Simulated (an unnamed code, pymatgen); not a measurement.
# ZnCd2S2O, a series: strain component zz

Space group P-3m1 (no. 164), a = 3.5657 Å, c = 8.6990 Å.

| site | atom | x | y | z |
| --- | --- | --- | --- | --- |
| 2d | Cd | 2/3 | 1/3 | 0.8544 |
| 1b | Zn | 0 | 0 | 1/2 |
| 2d | S | 2/3 | 1/3 | 0.3380 |
| 1a | O | 0 | 0 | 0 |

A made-up structure: cell and coordinates come from a PBEsol relaxation of a made-up starting structure.

The pattern is calculated, not measured: kinematic powder X-ray diffraction, neutral independent atoms without anomalous dispersion, Lorentz-polarisation factor of an unpolarised beam without monochromator (pymatgen; isotropic B of 0.52 Å² (Cd), 0.65 Å² (Zn), 0.85 Å² (S) and 0.86 Å² (O)). In this Laue class inequivalent planes fall at the same angle; a line is named by one strong member, which may differ between radiations.

Radiation: Cu Kα1 X-rays, λ = 1.54056 Å; lines of intensity 0.1 or more. The frame has x along a, y in the ab plane and z along c*. The series: strain component zz, fractional coordinates held.

Lines within 0.002° are merged and each list is scaled to its strongest, cut at its first lines and, in the strained lists, at 1. Unstrained pattern:

| 2θ (°) | d (Å) | I | hkl |
| --- | --- | --- | --- |
| 10.160 | 8.6990 | 10.2 | 001 |
| 28.890 | 3.0879 | 4.2 | 100 |
| 30.698 | 2.9100 | 46.0 | 101 |
| 30.811 | 2.8997 | 13.1 | 003 |
| 35.627 | 2.5179 | 100.0 | 012 |
| 41.488 | 2.1747 | 3.2 | 004 |
| 42.742 | 2.1138 | 4.3 | 013 |
| 51.196 | 1.7828 | 30.5 | 110 |
| 51.344 | 1.7780 | 26.1 | 104 |
| 52.340 | 1.7465 | 1.1 | 111 |
| 52.558 | 1.7398 | 0.8 | 005 |
| 59.854 | 1.5440 | 0.5 | 200 |

Strain +0.005: cell a = 3.5657 Å, b = 3.5657 Å, c = 8.7425 Å, α = 90.00°, β = 90.00°, γ = 120.00°; space group P-3m1.

```tsv
2θ (°)	I	hkl
10.110	10.2	001
28.890	4.2	100
30.653	13.2	003
30.681	45.9	101
35.566	100.0	012
41.272	3.2	004
42.624	4.3	013
51.161	26.3	104
51.196	30.3	110
52.329	1.1	111
```

Strain +0.01: cell a = 3.5657 Å, b = 3.5657 Å, c = 8.7860 Å, α = 90.00°, β = 90.00°, γ = 120.00°; space group P-3m1.

```
2θ (°)      I  hkl
10.059   10.3  001
28.890    4.2  100
30.498   13.3  003
30.663   45.7  101
35.505  100.0  012
41.059    3.2  004
42.507    4.3  013
50.980   26.5  104
51.196   30.2  110
52.318    1.1  111
```

Strain +0.02: cell a = 3.5657 Å, b = 3.5657 Å, c = 8.8730 Å, α = 90.00°, β = 90.00°, γ = 120.00°; space group P-3m1.

```tsv
2θ (°)	I	hkl
28.890	4.1	100
30.192	13.5	003
30.630	45.4	101
35.387	100.0	012
40.638	3.3	004
42.277	4.3	013
50.625	26.9	104
51.196	29.9	110
52.296	1.0	111
```

At strain +0.02, 012 at 35.627° moves to 35.387°; 101 at 30.698° moves to 30.630°; 110 at 51.196° hardly moves; 104 at 51.344° moves to 50.625°. The space group is kept, so lines move without splitting. A line shifts by Δ(2θ) = −2 tan θ Δd/d, more at high angle for equal Δd/d.

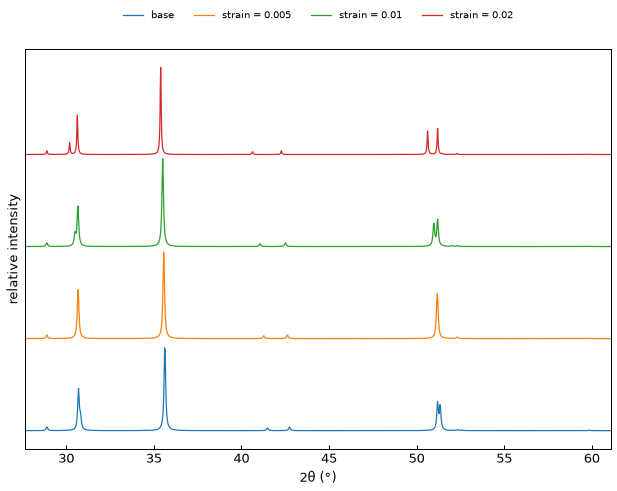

The series, stacked from the base upward.

Wall times in the study that this comes from, which may hold more runs than are used here (ZnCd2S2O), all on 4 threads of Intel Xeon at 2.60GHz (Ice Lake), shared host:

| program | run | level | atoms | k-mesh | cutoff | runs | wall time |
| --- | --- | --- | --- | --- | --- | --- | --- |
| pymatgen | X-ray powder pattern | – | – | – | – | 4 | 1.2 to 1.3 s each |
| unnamed code | cell relaxation | PBEsol | 6 | 8×8×3 | 420 eV | 1 | 21 s |

[Logs are printed without paths, hosts, clocks, repeated set-up lines and the standing remarks that a program may print on its own settings, such as how far it seeks lower states.]

[A formula made up here can match a known compound.]
